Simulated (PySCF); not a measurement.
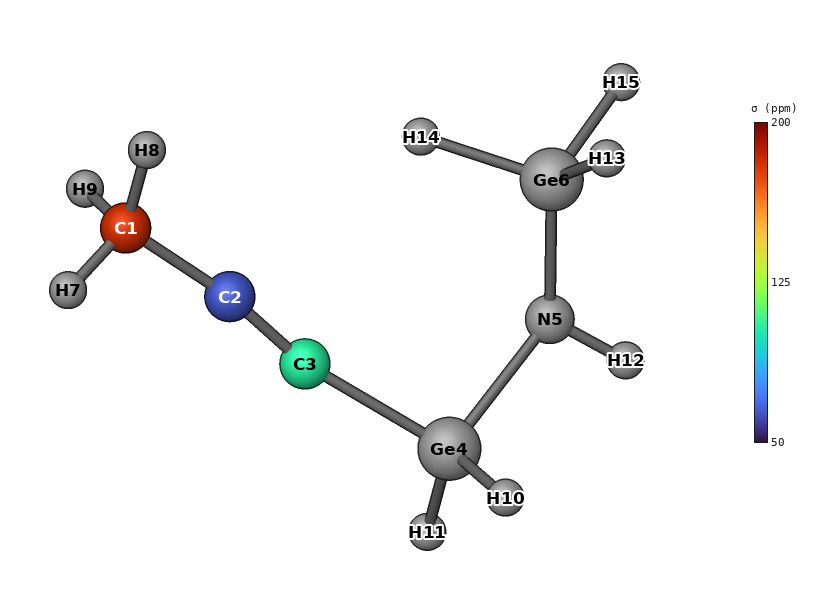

Atoms are coloured by their isotropic NMR shieldings (C only, the others grey). Geometry: a frame of a GFN2-xTB molecular-dynamics simulation, not a minimum. Level of theory: GIAO PBE0/pcSseg-1 NMR shielding, non-relativistic, gas phase (PySCF 2.14.0).

List the isotropic NMR shieldings of the C atoms.

| atom | σ (ppm) |
| --- | --- |
| C1 | 181.1 |
| C2 | 64.9 |
| C3 | 105.0 |

The PBE0/pcSseg-1 NMR shielding run behind this (15 atoms in its input) took 76 s of wall time on one thread (processor not recorded).
